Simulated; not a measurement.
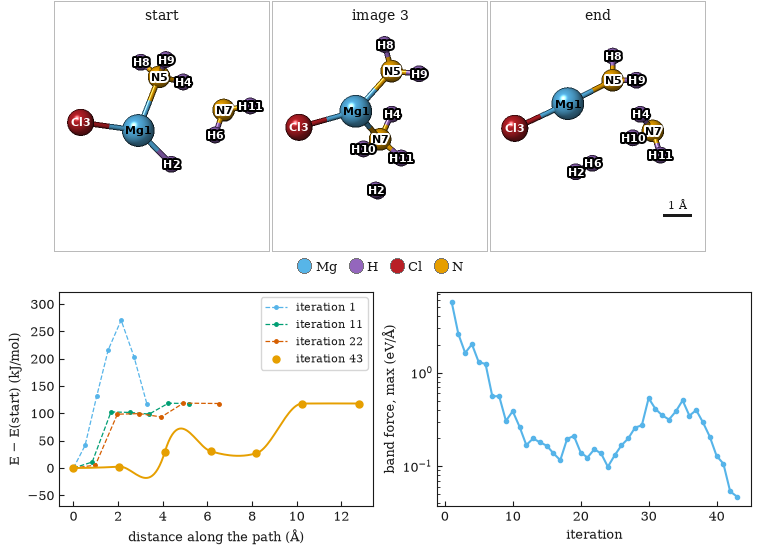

A nudged-elastic-band calculation for MgN$_{2}$H$_{7}$Cl. Images are numbered from 0 (start) to 6 (end). The plot follows the band through its iterations. Style: ball-and-stick. Shown at a tilt.

All numbers below come from UKS B3LYP/6-31G*. Set-up: 5 movable images; climbing image; force threshold 0.05 eV/Å; iteration limit 60; starting path through a guess of the saddle point.

Question: Judge this run.

Answer: The run is converged, with reservations. The band converged in 43 iterations. The largest component of the band force went from 5.8 to 0.047 eV/Å. The first iteration put the highest image at 270.7 kJ/mol. Relative to the start the highest point is image 6 at +118.1 kJ/mol and the end lies at +118.1 kJ/mol, but the profile dips to +27.1 kJ/mol at image 4 on the way, so there is an intermediate minimum on the way.

Cost: 7.4 min on 2 threads of AMD EPYC 9R14 (Zen 4) (shared host), peak memory 0.25 GiB.
